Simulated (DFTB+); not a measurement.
**Run report: C$_{2}$H$_{4}$F$_{4}$Si$_{2}$, energy and gradient calculation**

C$_{2}$H$_{4}$F$_{4}$Si$_{2}$ (cyclo-(F2SiCH2)2), computed with GFN2-xTB, R-SCC, dispersion built in (DFTB+ 25.1).

The geometry comes from this level: GFN2-xTB.

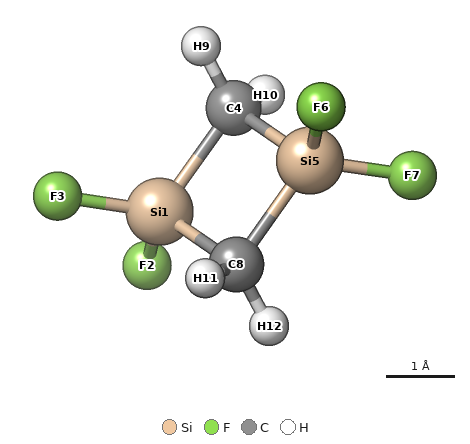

*The structure (ball-and-stick view, seen at a tilt; atoms are numbered from 1 in the order of the input).*

Bond lengths as drawn: C–H 1.09 Å, C–Si 1.90 Å and F–Si 1.60 Å.

### Input (dftb_in.hsd)
```
# GFN2-XTB energy and gradient
Geometry = GenFormat {
  12 C
  Si F C H
     1  1     -1.287710     -0.199790     -0.299390
     2  2     -2.533280      0.798960     -0.181070
     3  2     -1.989160     -1.518380     -0.877500
     4  3     -0.226280     -0.428060      1.259760
     5  1      1.287750      0.197920      0.299020
     6  2      2.520930     -0.815980      0.172130
     7  2      2.009390      1.506080      0.875580
     8  3      0.224410      0.435440     -1.256720
     9  4     -0.152940     -1.450550      1.618600
    10  4     -0.516740      0.183920      2.108680
    11  4      0.515180     -0.169190     -2.110660
    12  4      0.148460      1.459630     -1.608440
}

Hamiltonian = xTB {
  Method = "GFN2-xTB"
  Filling = MethfesselPaxton {
    Temperature [Kelvin] = 3000
    Order = 2
  }
}

Analysis {
  PrintForces = Yes
}

Options {
  WriteResultsTag = Yes
}

ParserOptions {
  ParserVersion = 14
}
```

Run on 1 thread of AMD EPYC (Zen 3), 24 GiB of memory available, shared host.

Run as:
```bash
dftb+ > output.log
```

### What the program printed
```
|  DFTB+ development version (commit: a23bfb2)

Reading input file 'dftb_in.hsd'
Parser version: 14

--------------------------------------------------------------------------------

Processed input in HSD format written to 'dftb_pin.hsd'

Starting initialization...
--------------------------------------------------------------------------------
OpenMP threads:              1
Chosen random seed:          197418374
Current stacksize:           unlimited
Mode:                        Static calculation
Self consistent charges:     Yes
SCC-tolerance:                 0.100000E-04
Max. scc iterations:                    100
Shell resolved Hubbard:      Yes
Spin polarisation:           No
Nr. of up electrons:            24.000000
Nr. of down electrons:          24.000000
Periodic boundaries:         No
Electronic solver:           Relatively robust
Mixer:                       Broyden mixer
Mixing parameter:                  0.200000
Nr. of chrg. vec. in memory:            100
Max. SCC-cycles:                        100
tblite library version:      0.3.0
-> parametrization:          GFN2-xTB
-> repulsion:                Yes
-> dispersion:               Yes
-> halogen bonding:          No
-> electrostatics:           Yes
   -> isotropic:             Yes
   -> anisotropic:           Yes
   -> third-order:           Yes
Electronic temperature:              0.950045E-02 H      0.258520E+00 eV
Initial charges:             Set automatically (system chrg:   0.000E+00)
Included shells:            Si:  s, p, d
                             F:  s, p
                             C:  s, p
                             H:  s
Extra options:
                             Mulliken analysis
                             Force calculation
Force type                   original

--------------------------------------------------------------------------------

***  Geometry step: 0

 iSCC Total electronic   Diff electronic      SCC error
    1   -0.28431333E+02    0.00000000E+00    0.15883421E+01
    2   -0.28963456E+02   -0.28431333E+02    0.10026812E+01
    3   -0.29060012E+02   -0.53212299E+00    0.45751728E+00
    4   -0.29074789E+02   -0.96556583E-01    0.18620661E+00
    5   -0.29057325E+02   -0.14776471E-01    0.25109209E+00
    6   -0.29065822E+02    0.17463926E-01    0.19181155E+00
    7   -0.29076503E+02   -0.84975704E-02    0.43664546E-01
    8   -0.29077165E+02   -0.10680623E-01    0.58811578E-02
    9   -0.29077181E+02   -0.66233150E-03    0.37704154E-02
   10   -0.29077164E+02   -0.16008625E-04    0.60276127E-02
   11   -0.29077178E+02    0.17591390E-04    0.37004008E-02
   12   -0.29077190E+02   -0.14307517E-04    0.13460184E-03
   13   -0.29077189E+02   -0.12266291E-04    0.79682469E-04
   14   -0.29077188E+02    0.13034754E-05    0.28713742E-04
   15   -0.29077188E+02    0.10154723E-05    0.68029503E-05

Total Energy:                      -28.9183436764 H         -786.9082 eV
Extrapolated to 0K:                -28.9183436764 H         -786.9082 eV
Total Mermin free energy:          -28.9183436764 H         -786.9082 eV
Force related energy:              -28.9183436764 H         -786.9082 eV

--------------------------------------------------------------------------------
--------------------------------------------------------------------------------
SCC                                    +       0.02 ( 75.1%)       0.02 ( 81.5%)
--------------------------------------------------------------------------------
Missing                                +       0.01 ( 24.9%)       0.01 ( 18.5%)
Total                                  =       0.02 (100.0%)       0.03 (100.0%)
--------------------------------------------------------------------------------
```

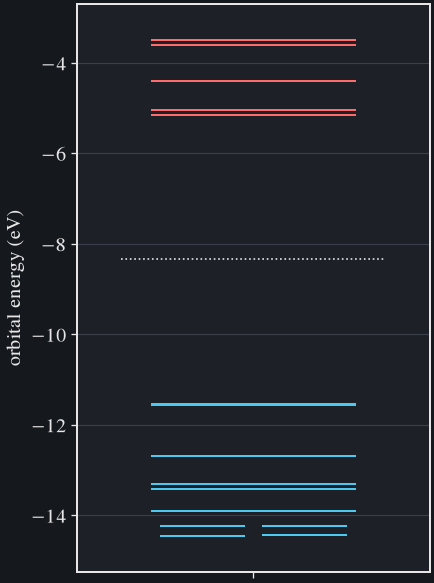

*Orbital energies near the frontier; the dotted line parts filled from empty levels, and levels within 0.02 eV of each other stand side by side.*

Highest filled −11.54 eV, lowest empty −5.14 eV, 6.40 eV apart.

### Results in brief

| quantity | value |
| --- | --- |
| outcome | converged |
| Mermin free energy | −28.918344 hartree |
| basis functions | 46 |
| largest force | 0.022 eV/Å |
| HOMO | −11.54 eV |
| LUMO | −5.14 eV |
| dipole moment | 0.04 D |
| peak memory | 0.073 GiB |

### Remarks

Settings noted for this run: electronic_temperature. These settings are looser than, or depart from, a standard set-up, so the numbers are not reference values for this system.

Run time: the DFTB+ run behind this (12 atoms in its input) took 0.08 s of wall time on one thread of AMD EPYC 7B13 (Zen 3). The machine was shared, so the time is rough.
